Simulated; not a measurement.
# WSeS (2H monolayer (Janus)): G0W0 under other settings

Aim: change settings of a G0W0 run on WSeS (2H monolayer (Janus)) and see what moves.

Calculated with an electronic-structure code; G0W0 on PBEsol, plane waves, PAW; PAW set soft_1.

In doubt: GW ran without a cut-off Coulomb interaction for the vacuum (step 4), so the values of those runs are not to be relied on.

## Step 1: Set-up

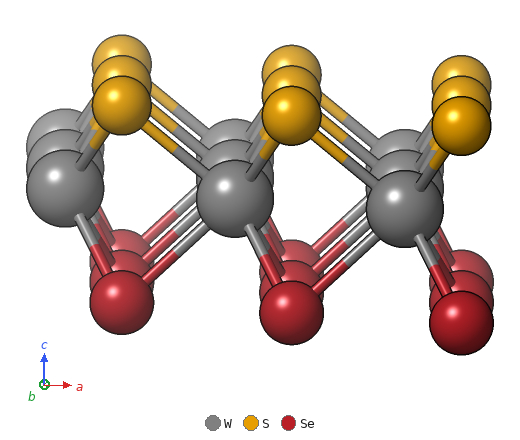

The starting structure, seen nearly edge on (tungsten grey, sulfur orange, selenium red). 3×3×1 cells are drawn.

The cell holds 3 atoms: 1 W, 1 S and 1 Se. Cell: a = 3.207 Å, b = 3.207 Å, c = 29.700 Å, α = 90.0°, β = 90.0°, γ = 120.0°. Vacuum lies along c.

The structure was relaxed with PBEsol. The runs that relaxed it are not among those shown. Spin-orbit coupling is left out unless a step names it. The Coulomb interaction is cut off across the vacuum.

## Step 2: The base run: 3×3×1 mesh, 238 empty bands, screening to 54 eV, PAW set soft_1 files

G0W0 replaces the xc potential by the self-energy, built once from these orbitals. Only a window of levels is corrected, while the sums run over the empty bands that the input names. This step takes PAW set soft_1 files.

input.yaml

```yaml
crystal:
  lattice:
    - [3.2071974962, 0.0, 0.0]
    - [-1.6035987481, 2.7775145067, 0.0]
    - [0.0, 0.0, 29.7]
  atoms:
    - { symbol: W, position: [0.3333333333, 0.6666666667, 0.5029145149] }
    - { symbol: S, position: [0.6666666667, 0.3333333333, 0.5545391362] }
    - { symbol: Se, position: [0.6666666667, 0.3333333333, 0.4454608638] }
  periodic: [true, true, false]
kpoints:
  mp_grid: { grid: [3, 3, 1] }
hamiltonian:
  xc: pbesol
  pseudopotentials: { kind: paw, paw: { folder: soft_1 }, xc_functional: pbe }
scf:
  occupations: { method: fixed }
gw:
  n_empty_bands: 238
  ecut_chi: 54.0
  qp_bands: [v2, c2]
  qp_kpoints: band_edges
  screening: { model: contour_deformation }
```

Launch:

```console
$ dft run input.yaml --threads 8 --pin off --max-ram 17510MiB --backend cpu --events-out ev --progress --plain --runs-dir out
```

Numbers of over 12 decimals in the logs are rounded to 6 here.

The log of the run:

```text
Engine: dft, x86_64-unknown-linux-gnu
Pseudopotentials: kind: paw
Pseudopotential: W, paw, valence charge 14, recommended cutoff 420 eV (normal), soft_1/W.paw
Pseudopotential: S, paw, valence charge 6, recommended cutoff 420 eV (normal), soft_1/S.paw
Pseudopotential: Se, paw, valence charge 16, recommended cutoff 420 eV (normal), soft_1/Se.paw
Functional definition: PBEsol
  exchange = pbesol_x
  correlation = pbesol_c
Crystal: 3 atoms, lattice volume = 264.569 Å³
Basis set: ecut = 420 eV, 5259 PW (Γ)
Bands: 22, of which v1, the nominal top of the filled ones, is band 18 counted from 1 (17 counted from 0)
Symmetry: 6 space group operations
Space group: P3m1 (ITA 156), of the structure as read, at distance tolerance 6.4e-5 Å
k-points: 3 of 9 (time reversal used)
Non-local potential: W, projectors of the file, l = 0: 3, l = 1: 2, l = 2: 2, l = 3: 1
Non-local potential: S, projectors of the file, l = 0: 2, l = 1: 2, l = 2: 1
Non-local potential: Se, projectors of the file, l = 0: 2, l = 1: 2, l = 2: 3, l = 3: 1
PAW form: soft (Blöchl's): semilocal exchange-correlation on the pseudo side does not see the compensation charge
PAW frozen core: W, regenerated for the run's functional, and the local potential with it (the file was generated under x = pbe(κ = 0.804, μ = 0.219515), c = pbe(β = 0.066725))
PAW frozen core: S, regenerated for the run's functional, and the local potential with it (the file was generated under x = pbe(κ = 0.804, μ = 0.219515), c = pbe(β = 0.066725))
PAW frozen core: Se, regenerated for the run's functional, and the local potential with it (the file was generated under x = pbe(κ = 0.804, μ = 0.219515), c = pbe(β = 0.066725))
PAW one-centre angular grid: W, 590 points (default); XC on 64 Gauss nodes
PAW one-centre angular grid: S, 110 points (default); XC on 64 Gauss nodes
PAW one-centre angular grid: Se, 590 points (default); XC on 64 Gauss nodes
Initial density: superposition of atomic densities (neutral atoms: chi_scale 0, normalization atom)
Initial wavefunctions: pseudopotential atomic-orbital guess
Functional: x = pbesol(κ = 0.804, μ = 0.123457), c = pbesol(β = 0.046)
SCF iter   1: F=—  HF=-16569.286955 eV  |F-HF|=—  |Δ(HF+E_count)|=         —  Δρ=1.76e-2  dr2=1.64e0  ethr=3.10e-3  ⟨swp⟩=7.0  Hψ=378  notcnv=0  defer=6
preconditioner: auto → Resta (q_TF=auto, 1.957 Å⁻¹)  ε∞=2.2  [insulator: Δε(μ)=1.761 eV  Ē_g=8.883 eV  n_scr=18 (ndim 8)  ℏωp=9.7 eV  f_vac=0.758  ε∞_Penn≈2.2  vacuum switching on, ρ_ref=5.7e-3 e/Å³]
SCF iter   2: F=—  HF=-16569.021136 eV  |F-HF|=—  |Δ(HF+E_count)|=   2.66e-1  Δρ=1.07e-2  dr2=1.40e0  ethr=3.10e-3  ⟨swp⟩=5.3  Hψ=156  notcnv=0  defer=6
[...]
SCF iter  11: F=-16568.870487 eV  HF=-16568.870487 eV  |F-HF|=2.07e-10  |Δ(HF+E_count)|=   4.21e-8  Δρ=1.20e-6  dr2=6.77e-9  ethr=2.78e-10  ⟨swp⟩=11.0  Hψ=435  notcnv=0
SCF 1 converged in 11 iterations: F = -16568.870487 eV  dr2 = 6.77e-9
[...]
NSCF: frozen V_eff on 3 k-points
G₀W₀ screening: q 1/3
[... further progress lines ...]
NSCF: frozen V_eff on 1 k-points
SCF converged after 11 iterations
Free energy (F): -16568.870487 eV
Harris-Foulkes:  -16568.870487 eV  (|F-HF|=2.07e-10)
Internal energy: -16568.870487 eV  (E = F + TS)
E sigma→0 (E₀):  -16568.870487 eV
Fermi energy:    -5.390295 eV
--- Per-component energies (eV) ---
  E_band       = -1143.978746
  E_kinetic    = 640.405987
  E_local      = -81550.025014  (includes V_loc(G=0)·N_el)
  E_nonlocal   = -340.597189
  E_hartree    = 40437.117936
  E_xc         = -439.278633
  E_vxc        = -405.084152  (∫ρ·V_xc dr)
  E_paw        = -11129.650960  (= ΣΔE_a)
  E_vpaw       = -362.899786  (= ΣTr[D̂ρ^β])
  E_aug_tail   = -0.000210  (compensation charges beyond the density's cutoff)
  E_ewald      = 35811.865338
  E_core_change = 1.292259  (= ΣΔE_core)
  E_smearing   = -0.000000  (= −TS)
  E_closure    = 0.000000  (closes the sum)
  Σ components = -16568.870487   (vs F -16568.870487, Δ=0.00e0)
--- Band table (eV) ---
  k-point 0: bands = [... 14 lower, -7.7869, -6.6677, -6.6677, -5.5987, -2.4064, -2.4064, -2.1518, -2.1518]
  k-point 1: bands = [... 14 lower, -8.3591, -7.4819, -6.6915, -6.6103, -3.1075, -2.8312, -1.8310, -0.9354]
  k-point 2: bands = [... 14 lower, -9.2633, -8.8166, -7.8232, -5.3903, -3.5821, -2.3604, -1.4797, 0.0408]
--- G₀W₀: contour deformation, 6 samples at zero and on the imaginary axis and 1 off it, 9 q-points, 238 empty bands' worth ---
  eigenvalues of the whole cell's RPA ε∞ on this k-mesh (on a slab, of 1 + 4πα/V) = 1.1737, 4.7747, 4.7747; static W/v taken at q = 0 is 0.410847
  gw.qp_kpoints: band_edges: 3 of 3 stored k-points solved, in 1 pass; an edge of the gap read off the rows below is read off those points alone
    ik  band        ε_KS         Σx   Σc(E_QP)       V_xc       Z   E_QP_lin       E_QP  E_QP is
     0    17     -6.6677   -20.3269     1.9027   -18.5959  0.7136    -6.4971    -6.4961  root
     0    18     -5.5987   -17.9789     1.0797   -17.0137  0.7169    -5.4846    -5.4842  root
     0    19     -2.4064   -13.6466    -4.0210   -18.4060  0.7135    -1.6403    -1.6680  root
     0    20     -2.4064   -13.6466    -4.0210   -18.4060  0.7135    -1.6403    -1.6680  root
     1    17     -6.6915   -19.3633     2.2392   -17.1718  0.7125    -6.6438    -6.6437  root
     1    18     -6.6103   -18.4714     1.6685   -16.8591  0.7058    -6.5542    -6.5540  root
     1    19     -3.1075   -13.3195    -3.9016   -17.8237  0.7172    -2.4876    -2.5050  root
     1    20     -2.8312   -15.2583    -4.0547   -20.0598  0.7078    -2.0552    -2.0844  root
     2    17     -7.8232   -19.5445     2.8182   -16.6777  0.6930    -7.8718    -7.8717  root
     2    18     -5.3903   -19.0492     1.1949   -18.0076  0.7144    -5.2377    -5.2369  root
     2    19     -3.5821   -14.9069    -4.2331   -19.9148  0.7095    -2.7764    -2.8072  root
     2    20     -2.3604   -12.4847    -4.0805   -17.1760  0.7203    -1.7316    -1.7496  root
```

The job ended after 7.3 s (8 threads of AMD EPYC 9B14 (Zen 4), shared host; peak memory 1.5 GiB; 43 s of CPU time).

Reading the cycles: dr2 is the Hartree energy of the density residual (eV), the measure of convergence; HF is the Harris–Foulkes estimate of the energy, which meets the free energy F at convergence.

This step gave:

```
bands summed                                 : 256
plane waves in the screening matrix          : 209
q-points in the mesh                         : 9
G0W0 gap on the mesh                         : 2.430 eV
k of the valence top                         : 0.3333, 0.3333, 0
k of the conduction bottom                   : 0.3333, 0.3333, 0
starting gap on the mesh                     : 1.808 eV
Z at the valence top                         : 0.7144
Z at the conduction bottom                   : 0.7095
least direct G0W0 gap on the computed points : 2.430 eV
```

The gap on the mesh goes from 1.81 eV to 2.43 eV, a correction of +0.62 eV. Between the two edge states, bare exchange in place of the xc potential would open the gap by 6.05 eV, and correlation takes back 5.43 eV.

## Step 3: Variant: taller cell

The cell differs from the one that the last finished run ended in (c 29.700 → 41.700 Å).

input.yaml, the sections that differ from step 2:

```yaml
crystal:
  lattice:
    - [3.2071974962, 0.0, 0.0]
    - [-1.6035987481, 2.7775145067, 0.0]
    - [0.0, 0.0, 41.7]
  atoms:
    - { symbol: W, position: [0.3333333333, 0.6666666667, 0.5020758056] }
    - { symbol: S, position: [0.6666666667, 0.3333333333, 0.5388444207] }
    - { symbol: Se, position: [0.6666666667, 0.3333333333, 0.4611555793] }
  periodic: [true, true, false]
gw:
  n_empty_bands: 334
  ecut_chi: 54.0
  qp_bands: [v2, c2]
  qp_kpoints: band_edges
  screening: { model: contour_deformation }
# kpoints, hamiltonian, scf: as in step 2
```

The log of the run:

```text
[...]
Crystal: 3 atoms, lattice volume = 371.465 Å³
Basis set: ecut = 420 eV, 7375 PW (Γ)
Bands: 22, of which v1, the nominal top of the filled ones, is band 18 counted from 1 (17 counted from 0)
[... 1 set-up line as in the run before ...]
[...]
k-points: 3 of 9 (time reversal used)
[...]
SCF iter   1: F=—  HF=-16569.291651 eV  |F-HF|=—  |Δ(HF+E_count)|=         —  Δρ=1.49e-2  dr2=1.65e0  ethr=3.10e-3  ⟨swp⟩=7.7  Hψ=383  notcnv=0  defer=5
[...]
SCF iter  10: F=-16568.870555 eV  HF=-16568.870555 eV  |F-HF|=2.04e-8  |Δ(HF+E_count)|=   1.90e-6  Δρ=3.33e-6  dr2=6.41e-8  ethr=2.78e-10  ⟨swp⟩=11.7  Hψ=463  notcnv=0
SCF 1 converged in 10 iterations: F = -16568.870555 eV  dr2 = 6.41e-8
[...]
NSCF: frozen V_eff on 3 k-points
G₀W₀ screening: q 1/3
[... further progress lines ...]
[...]
SCF converged after 10 iterations
Free energy (F): -16568.870555 eV
[...]
Internal energy: -16568.870555 eV  (E = F + TS)
E sigma→0 (E₀):  -16568.870555 eV
Fermi energy:    -5.390093 eV
[...]
--- Band table (eV) ---
  k-point 0: bands = [... 14 lower, -7.7868, -6.6675, -6.6675, -5.5986, -2.4062, -2.4062, -2.1516, -2.1516]
  k-point 1: bands = [... 14 lower, -8.3589, -7.4818, -6.6913, -6.6101, -3.1073, -2.8310, -1.8308, -0.9353]
  k-point 2: bands = [... 14 lower, -9.2632, -8.8164, -7.8230, -5.3901, -3.5819, -2.3603, -1.4795, 0.0410]
[...]
bands read: the sum over 352 bands ends inside a degenerate multiplet in 1 slot, whose members it reads at an even weight; the widest, k=0: bands 352 to 353 (counted from 1) at 1/2 each
[...]
0    17     -6.6675   -20.3269     1.9004   -18.5959  0.7136    -6.4991    -6.4981  root
     0    18     -5.5986   -17.9787     1.0763   -17.0135  0.7170    -5.4879    -5.4875  root
     0    19     -2.4062   -13.6466    -4.0229   -18.4060  0.7135    -1.6420    -1.6696  root
     0    20     -2.4062   -13.6466    -4.0229   -18.4060  0.7135    -1.6420    -1.6696  root
     1    17     -6.6913   -19.3632     2.2380   -17.1718  0.7125    -6.6448    -6.6447  root
     1    18     -6.6101   -18.4713     1.6654   -16.8591  0.7059    -6.5571    -6.5569  root
     1    19     -3.1073   -13.3192    -3.9056   -17.8233  0.7172    -2.4918    -2.5088  root
     1    20     -2.8310   -15.2583    -4.0578   -20.0598  0.7079    -2.0583    -2.0872  root
     2    17     -7.8230   -19.5445     2.8166   -16.6776  0.6931    -7.8733    -7.8731  root
     2    18     -5.3901   -19.0491     1.1917   -18.0076  0.7144    -5.2407    -5.2400  root
     2    19     -3.5819   -14.9068    -4.2386   -19.9148  0.7095    -2.7821    -2.8125  root
     2    20     -2.3603   -12.4846    -4.0839   -17.1759  0.7204    -1.7352    -1.7530  root
```

Elapsed: 15 s, on 8 threads; peak memory 2.6 GiB; 1.7 min of CPU time.

The G0W0 gap on the mesh is 2.428 eV.

Against the base:

| setting | base | variant |
| --- | --- | --- |
| empty bands | 238 | 334 |
| cell height (Å) | 29.7 | 41.7 |

| quantity | variant | base |
| --- | --- | --- |
| starting gap on the mesh | 1.808 | 1.808 |
| G0W0 gap on the mesh | 2.428 | 2.430 |
| least direct G0W0 gap on the computed points | 2.428 | 2.430 |
| Z at the valence top | 0.714 | 0.714 |
| Z at the conduction bottom | 0.710 | 0.710 |

## Step 4: Variant: repeated sheets, Coulomb interaction not cut

The cell differs from the one that the last finished run ended in (c 41.700 → 19.200 Å).

input.yaml, the sections that differ from step 3:

```yaml
crystal:
  lattice:
    - [3.2071974962, 0.0, 0.0]
    - [-1.6035987481, 2.7775145067, 0.0]
    - [0.0, 0.0, 19.2]
  atoms:
    - { symbol: W, position: [0.3333333333, 0.6666666667, 0.5045083902] }
    - { symbol: S, position: [0.6666666667, 0.3333333333, 0.5843652263] }
    - { symbol: Se, position: [0.6666666667, 0.3333333333, 0.4156347737] }
  periodic: [true, true, true]
gw:
  n_empty_bands: 154
  ecut_chi: 54.0
  qp_bands: [v2, c2]
  qp_kpoints: band_edges
  screening: { model: contour_deformation }
# kpoints, hamiltonian, scf: as in step 3
```

The log of the run:

```text
[...]
Crystal: 3 atoms, lattice volume = 171.034 Å³
Basis set: ecut = 420 eV, 3425 PW (Γ)
Bands: 22, of which v1, the nominal top of the filled ones, is band 18 counted from 1 (17 counted from 0)
[... 1 set-up line as in the run before ...]
[...]
k-points: 3 of 9 (time reversal used)
[...]
SCF iter   1: F=—  HF=-16569.296963 eV  |F-HF|=—  |Δ(HF+E_count)|=         —  Δρ=2.21e-2  dr2=1.57e0  ethr=3.10e-3  ⟨swp⟩=5.3  Hψ=303  notcnv=0  defer=4
[...]
SCF iter  10: F=-16568.871524 eV  HF=-16568.871524 eV  |F-HF|=3.21e-8  |Δ(HF+E_count)|=   1.94e-7  Δρ=3.80e-6  dr2=4.00e-8  ethr=2.78e-10  ⟨swp⟩=6.0  Hψ=335  notcnv=0
SCF 1 converged in 10 iterations: F = -16568.871524 eV  dr2 = 4.00e-8
[...]
G₀W₀ screening: q 1/3
[... further progress lines ...]
[...]
SCF converged after 10 iterations
Free energy (F): -16568.871524 eV
[...]
Internal energy: -16568.871524 eV  (E = F + TS)
E sigma→0 (E₀):  -16568.871524 eV
Fermi energy:    0.280376 eV
[...]
--- Band table (eV) ---
  k-point 0: bands = [... 14 lower, -2.1133, -0.9970, -0.9970, 0.0672, 3.2617, 3.2617, 3.5204, 3.5204]
  k-point 1: bands = [... 14 lower, -2.6905, -1.8097, -1.0203, -0.9426, 2.5658, 2.8391, 3.8370, 4.7345]
  k-point 2: bands = [... 14 lower, -3.5933, -3.1472, -2.1538, 0.2804, 2.0880, 3.3098, 4.1914, 5.7114]
[...]
0    17     -0.9970   -20.4403     2.0272   -18.5964  0.7168    -0.8149    -0.8137  root
     0    18      0.0672   -18.1010     1.2035   -17.0109  0.7201     0.1802     0.1806  root
     0    19      3.2617   -13.5889    -4.0497   -18.4087  0.7166     4.0601     4.0318  root
     0    20      3.2617   -13.5889    -4.0497   -18.4087  0.7166     4.0601     4.0318  root
     1    17     -1.0203   -19.4611     2.3562   -17.1732  0.7157    -0.9522    -0.9519  root
     1    18     -0.9426   -18.5425     1.7765   -16.8601  0.7090    -0.8488    -0.8485  root
     1    19      2.5658   -13.2408    -3.9439   -17.8371  0.7202     3.2374     3.2182  root
     1    20      2.8391   -15.2118    -4.0716   -20.0597  0.7111     3.6450     3.6154  root
     2    17     -2.1538   -19.6785     2.9394   -16.6788  0.6961    -2.2143    -2.2142  root
     2    18      0.2804   -19.1313     1.3152   -18.0090  0.7176     0.4722     0.4733  root
     2    19      2.0880   -14.8951    -4.2349   -19.9139  0.7128     2.9011     2.8718  root
     2    20      3.3098   -12.3612    -4.1345   -17.1756  0.7235     4.0110     3.9898  root
```

Elapsed: 3.1 s, on 8 threads; peak memory 0.86 GiB; 16 s of CPU time.

Against the base:

| setting | base | variant |
| --- | --- | --- |
| empty bands | 238 | 154 |
| cell height (Å) | 29.7 | 19.2 |
| Coulomb cut-off | across the vacuum | none |

| quantity | variant | base |
| --- | --- | --- |
| starting gap on the mesh | 1.808 | 1.808 |
| G0W0 gap on the mesh | 2.399 | 2.430 |
| least direct G0W0 gap on the computed points | 2.399 | 2.430 |
| Z at the valence top | 0.718 | 0.714 |
| Z at the conduction bottom | 0.713 | 0.710 |

## Step 5: Outcome

```yaml
base: 2.43 eV, 7.3 s
taller_cell: 2.43 eV, 15 s
repeated_sheets_coulomb_interaction_not_cut: 2.40 eV, 3.1 s
```

Taller cell: the gap moves by −0.002 eV and the time by a factor of 2.1. The variant differs from the base in empty bands and cell height together, so the change can't be laid to one of them. Repeated sheets, Coulomb interaction not cut: the gap moves by −0.03 eV and the time by a factor of 0.43; such settings are too crude to quote. The variant differs from the base in empty bands, cell height and Coulomb cut-off together, so the change can't be laid to one of them. All runs here use a coarse mesh and modest cutoffs; they test settings and are not final values. Mesh or cutoff lie under what a gap needs, so these runs test behaviour and cost; their gaps are not to be quoted. The mesh in the plane is coarse for a sheet; gap and any exciton binding can still move on denser ones. The many-body steps are scalar-relativistic: spin-orbit coupling is not in them.

[Paths, hosts, dates, memory and timing lines, banners, echoed tables and standing remarks are left out of the program output.]

[Logs are printed without paths, hosts, clocks, repeated set-up lines and the standing remarks that a program may print on its own settings, such as how far it seeks lower states.]

[Runs of the session that timed out or met a known fault of the program may be left out.]

[Cells called generated may have been cut or substituted from an entry of the Crystallography Open Database or the Materials Project.]

[Hosts, paths, dates, database ids (printed as entryN), source tags and the programs' standing remarks are cut or masked in the printed files.]
